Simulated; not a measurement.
# Layer-resolved density of states of O/Ni(100)

The density of states of O/Ni(100), projected onto the atoms of each layer (PBE, 6 × 6 k-points in the plane). Symbols along the top name the layers, the dashed line is the Fermi level. The brightest or darkest 1 % of values share one colour.

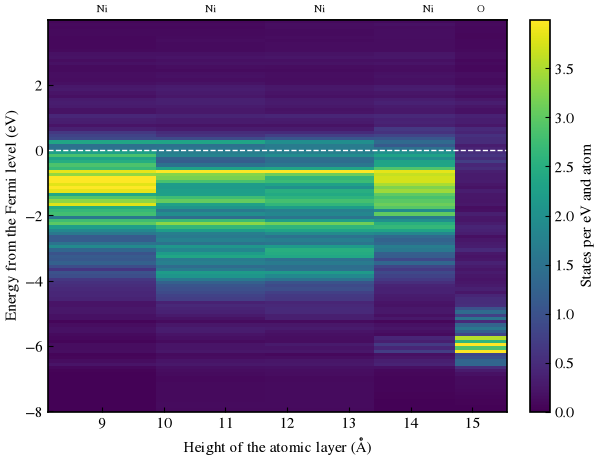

The filled O states in this window gather around −5.8 eV: 58 % of them lie within 0.75 eV of it. Within 1 eV of the Fermi level the Ni layer at 9.0 Å has the most states, 2.01 per eV and atom, and the O layer at 15.1 Å (one atom a cell, where full layers have four) the fewest, 0.42. There is one O atom to 24.8 Å² of surface. O sits on the upper face alone, in hollows; whether it would rather sit elsewhere isn't told here. The lower face is bare.

Values given without a source come from calculations.

Run time: 14 min on 4 threads of Arm Neoverse N1, shared host (relaxation of atoms and DOS, PBE, spin-polarised, Ni16O, 17 atoms, k-mesh 6×6×1, cutoff 420 eV).
